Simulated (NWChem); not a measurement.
# Energy and gradient calculation of CH₄BrClGe

- system: CH₄BrClGe
- method: HF/def2-SVP, RHF (NWChem 7.3.0)

The geometry comes from this level: PBE0-D4/def2-TZVP.

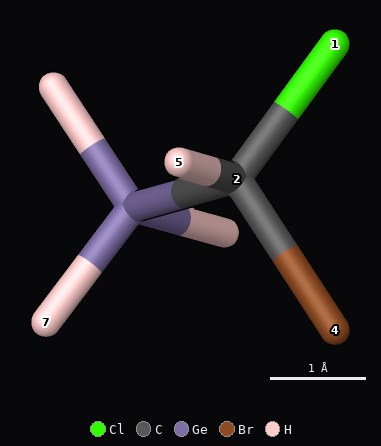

**Figure 1.** The structure as given in the input (stick view, seen at a tilt; atoms are numbered from 1 in the order of the input). Sticks mark near contacts.

Input
```
start mymol
title "CH4BrClGe"
memory stack 880 mb heap 220 mb global 1100 mb

geometry units angstroms noautosym nocenter noautoz
   Cl   -2.051400    0.936900    0.061100
   C    -0.489200    0.504400   -0.641900
   Ge    0.641900   -0.412800    0.697400
   Br   -0.694300   -0.627800   -2.207200
   H    -0.038700    1.422100   -1.010500
   H     0.810900    0.533600    1.894900
   H     1.998100   -0.716500    0.047400
   H    -0.085000   -1.696900    1.103000
end

basis spherical bse
   * library def2-SVP
end

scf
   thresh 1e-08
   maxiter 80
   noprint "final vectors analysis"
end

task scf gradient
```

Launch command:
```bash
nwchem mymol.nw > mymol.out
```

Log
```
Northwest Computational Chemistry Package (NWChem) 7.3.0
             --------------------------------------------------------

           Job information
           ---------------

    nwchem branch   = 7.3.0
    use scalapack   = T
    input           = mymol.nw
    prefix          = mymol.
    data base       = ./mymol.db
    status          = startup
    nproc           =        1

           Memory information
           ------------------

    heap     =     28835836 doubles =      220.0 Mbytes
    stack    =    115343361 doubles =      880.0 Mbytes
    global   =    144179200 doubles =     1100.0 Mbytes (distinct from heap & stack)
    total    =    288358397 doubles =     2200.0 Mbytes
    verify   = yes
    hardfail = no

           Directory information
           ---------------------

  0 permanent = .
  0 scratch   = .

                                NWChem Input Module
                                -------------------

                                     CH4BrClGe
                                     ---------

 Scaling coordinates for geometry "geometry" by  1.889725989
 (inverse scale =  0.529177249)

                             Geometry "geometry" -> ""
                             -------------------------

 Output coordinates in angstroms (scale by  1.889725989 to convert to a.u.)

  No.       Tag          Charge          X              Y              Z
 ---- ---------------- ---------- -------------- -------------- --------------
    1 Cl                  17.0000    -2.05140000     0.93690000     0.06110000
    2 C                    6.0000    -0.48920000     0.50440000    -0.64190000
    3 Ge                  32.0000     0.64190000    -0.41280000     0.69740000
    4 Br                  35.0000    -0.69430000    -0.62780000    -2.20720000
    5 H                    1.0000    -0.03870000     1.42210000    -1.01050000
    6 H                    1.0000     0.81090000     0.53360000     1.89490000
    7 H                    1.0000     1.99810000    -0.71650000     0.04740000
    8 H                    1.0000    -0.08500000    -1.69690000     1.10300000

      Atomic Mass
      -----------

      Cl                34.968850
      C                 12.000000
      Ge                73.921900
      Br                79.916500
      H                  1.007825

 Effective nuclear repulsion energy (a.u.)     600.3669798769

            Nuclear Dipole moment (a.u.)
            ----------------------------
        X                 Y               Z
 ---------------- ---------------- ----------------
   -73.4789715044   -31.5331016810  -105.2824929744

            XYZ format geometry
            -------------------
     8
 geometry
 Cl                   -2.05140000     0.93690000     0.06110000
 C                    -0.48920000     0.50440000    -0.64190000
 Ge                    0.64190000    -0.41280000     0.69740000
 Br                   -0.69430000    -0.62780000    -2.20720000
 H                    -0.03870000     1.42210000    -1.01050000
 H                     0.81090000     0.53360000     1.89490000
 H                     1.99810000    -0.71650000     0.04740000
 H                    -0.08500000    -1.69690000     1.10300000

 ==============================================================================
                                internuclear distances
 ------------------------------------------------------------------------------
       center one      |      center two      | atomic units |  angstroms
 ------------------------------------------------------------------------------
    2 C                |   1 Cl               |     3.33885  |     1.76684
    3 Ge               |   2 C                |     3.73878  |     1.97848
    4 Br               |   2 C                |     3.67118  |     1.94271
    5 H                |   2 C                |     2.05363  |     1.08673
    6 H                |   3 Ge               |     2.90197  |     1.53566
    7 H                |   3 Ge               |     2.89937  |     1.53428
    8 H                |   3 Ge               |     2.89184  |     1.53030
 ------------------------------------------------------------------------------
                         number of included internuclear distances:          7
 ==============================================================================

 ==============================================================================
                                 internuclear angles
 ------------------------------------------------------------------------------
        center 1       |       center 2       |       center 3       |  degrees
 ------------------------------------------------------------------------------
    1 Cl               |   2 C                |   3 Ge               |   110.46
    1 Cl               |   2 C                |   4 Br               |   111.71
    1 Cl               |   2 C                |   5 H                |   107.14
    3 Ge               |   2 C                |   4 Br               |   109.61
    3 Ge               |   2 C                |   5 H                |   112.59
    4 Br               |   2 C                |   5 H                |   105.23
    2 C                |   3 Ge               |   6 H                |   107.76
    2 C                |   3 Ge               |   7 H                |   108.08
    2 C                |   3 Ge               |   8 H                |   107.27
    6 H                |   3 Ge               |   7 H                |   110.80
    6 H                |   3 Ge               |   8 H                |   111.27
    7 H                |   3 Ge               |   8 H                |   111.47
 ------------------------------------------------------------------------------
                            number of included internuclear angles:         12
 ==============================================================================

 Summary of "ao basis" -> "" (spherical)
 ------------------------------------------------------------------------------
       Tag                 Description            Shells   Functions and Types
 ---------------- ------------------------------  ------  ---------------------
 *                          def2-SVP                  on all atoms

                      Basis "ao basis" -> "ao basis" (spherical)
                      -----
  [basis functions not shown]

 Summary of "ao basis" -> "ao basis" (spherical)
 ------------------------------------------------------------------------------
       Tag                 Description            Shells   Functions and Types
 ---------------- ------------------------------  ------  ---------------------
 Cl                         def2-SVP                 8       18   4s3p1d
 C                          def2-SVP                 6       14   3s2p1d
 Ge                         def2-SVP                12       32   5s4p3d
 Br                         def2-SVP                12       32   5s4p3d
 H                          def2-SVP                 3        5   2s1p

                                 NWChem SCF Module
                                 -----------------

                                     CH4BrClGe

  ao basis        = "ao basis"
  functions       =   116
  atoms           =     8
  closed shells   =    47
  open shells     =     0
  charge          =   0.00
  wavefunction    = RHF
  input vectors   = atomic
  output vectors  = ./mymol.movecs
  use symmetry    = F
  symmetry adapt  = F

 Summary of "ao basis" -> "ao basis" (spherical)
 ------------------------------------------------------------------------------
       Tag                 Description            Shells   Functions and Types
 ---------------- ------------------------------  ------  ---------------------
 Cl                         def2-SVP                 8       18   4s3p1d
 C                          def2-SVP                 6       14   3s2p1d
 Ge                         def2-SVP                12       32   5s4p3d
 Br                         def2-SVP                12       32   5s4p3d
 H                          def2-SVP                 3        5   2s1p

 Forming initial guess at       0.0s

      Superposition of Atomic Density Guess
      -------------------------------------

 Sum of atomic energies:       -5146.07474465

      Non-variational initial energy
      ------------------------------

 Total energy =   -5147.354617
 1-e energy   =   -8362.736601
 2-e energy   =    2615.015004
 HOMO         =      -0.289993
 LUMO         =       0.017997

 Starting SCF solution at       0.7s

 ----------------------------------------------
         Quadratically convergent ROHF

 Convergence threshold     :          1.000E-08
 Maximum no. of iterations :           80
 Final Fock-matrix accuracy:          1.000E-10
 ----------------------------------------------

              iter       energy          gnorm     gmax       time
             ----- ------------------- --------- --------- --------
                 1    -5146.6309594691  8.69D-01  1.87D-01      2.1
                 2    -5146.6900369608  2.91D-01  4.72D-02      4.9
                 3    -5146.6999628164  2.11D-02  4.02D-03      8.4
                 4    -5146.7000370167  2.34D-04  4.58D-05     14.0
                 5    -5146.7000370256  3.96D-08  1.09D-08     24.7
                 6    -5146.7000370257  7.10D-10  1.83D-10     29.8

       Final RHF  results
       ------------------

         Total SCF energy =  -5146.700037025690
      One-electron energy =  -8364.223003709632
      Two-electron energy =   2617.155986807012
 Nuclear repulsion energy =    600.366979876931

        Time for solution =     29.1s

             Final eigenvalues
             -----------------

              1
    1 -489.9784
    2 -405.2172
    3 -104.8033
    4  -65.1469
    5  -58.5190
    6  -58.5173
    7  -58.5173
    8  -52.1446
    9  -46.2459
   10  -46.2456
   11  -46.2455
   12  -11.3470
   13  -10.5667
   14   -9.8386
   15   -8.0417
   16   -8.0381
   17   -8.0379
   18   -7.4554
   19   -7.4461
   20   -7.4459
   21   -7.2016
   22   -5.1802
   23   -5.1793
   24   -5.1791
   25   -3.1981
   26   -3.1940
   27   -3.1938
   28   -3.1835
   29   -3.1835
   30   -1.6551
   31   -1.6534
   32   -1.6530
   33   -1.6496
   34   -1.6495
   35   -1.1596
   36   -1.0343
   37   -0.8647
   38   -0.7386
   39   -0.6221
   40   -0.5650
   41   -0.5462
   42   -0.4887
   43   -0.4872
   44   -0.4524
   45   -0.4369
   46   -0.4124
   47   -0.3955
   48    0.1118
   49    0.1609
   50    0.1755
   51    0.1873
   52    0.2051
   53    0.2129
   54    0.2229
   55    0.3469
   56    0.4204
   57    0.4242

 center of mass
 --------------
 x =  -0.76510961 y =  -0.39053788 z =  -1.18412270

 moments of inertia (a.u.)
 ------------------
        1537.865758113545         260.614616323009        -373.415747310147
         260.614616323009        1949.573680348533        -209.614796463638
        -373.415747310147        -209.614796463638         946.212285245659

  Mulliken analysis of the total density
  --------------------------------------

    Atom       Charge   Shell Charges
 -----------   ------   -------------------------------------------------------
    1 Cl  17    17.14   2.00  1.99  1.21  0.76  5.94  2.09  3.11  0.04
    2 C    6     6.25   1.99  0.91  0.37  1.90  1.03  0.05
    3 Ge  32    31.33   2.00  2.00  2.00  1.02  0.14  6.00  5.98  1.34  0.70  8.15  1.80  0.21
    4 Br  35    35.10   2.00  2.00  2.00  1.35  0.62  6.00  5.99  2.30  2.80  8.23  1.73  0.09
    5 H    1     0.86   0.74  0.09  0.03
    6 H    1     1.11   0.72  0.38  0.01
    7 H    1     1.11   0.72  0.38  0.01
    8 H    1     1.09   0.72  0.36  0.01

       Multipole analysis of the density wrt the origin
       ------------------------------------------------

     L   x y z        total         open         nuclear
     -   - - -        -----         ----         -------
     0   0 0 0     -0.000000      0.000000     94.000000

     1   1 0 0      0.660494      0.000000    -73.478972
     1   0 1 0      0.175876      0.000000    -31.533102
     1   0 0 1      0.312770      0.000000   -105.282493

     2   2 0 0    -44.110285      0.000000    384.573897
     2   1 1 0      0.515036      0.000000   -101.014366
     2   1 0 1     -0.235121      0.000000    247.443220
     2   0 2 0    -41.703579      0.000000    147.828903
     2   0 1 1     -1.032000      0.000000    128.506128
     2   0 0 2    -43.264381      0.000000    694.360034

                              NWChem Gradients Module
                              -----------------------

                                     CH4BrClGe

  wavefunction    =   RHF

                         RHF ENERGY GRADIENTS

    atom               coordinates                        gradient
                 x          y          z           x          y          z
   1 Cl     -3.876584   1.770484   0.115462    0.006427  -0.001927  -0.002390
   2 C      -0.924454   0.953178  -1.213015   -0.006295  -0.002432   0.003536
   3 Ge      1.213015  -0.780079   1.317895   -0.002082   0.001378  -0.003239
   4 Br     -1.312037  -1.186370  -4.171003    0.001192   0.001157   0.003236
   5 H      -0.073132   2.687379  -1.909568    0.000962   0.002056  -0.001141
   6 H       1.532379   1.008358   3.580842   -0.000079   0.001167   0.001097
   7 H       3.775861  -1.353989   0.089573    0.001149  -0.000282  -0.000959
   8 H      -0.160627  -3.206676   2.084368   -0.001274  -0.001118  -0.000140

                 ----------------------------------------
                 |  Time  |  1-e(secs)   |  2-e(secs)   |
                 ----------------------------------------
                 |  CPU   |       0.01   |      11.84   |
                 ----------------------------------------
                 |  WALL  |       0.01   |      11.84   |
                 ----------------------------------------

 Task  times  cpu:       41.7s     wall:       41.7s
 Total times  cpu:       41.7s     wall:       41.7s
```

Summary

- outcome: converged
- total energy: −5146.700037 hartree
- basis functions: 116
- largest force: 0.392 eV/Å
- dipole moment: 1.91 D
- hardware: 1 thread of AMD EPYC (Zen 5), 192 GiB of memory available, shared host
- wall time: 42 s
- peak memory: 0.1 GiB
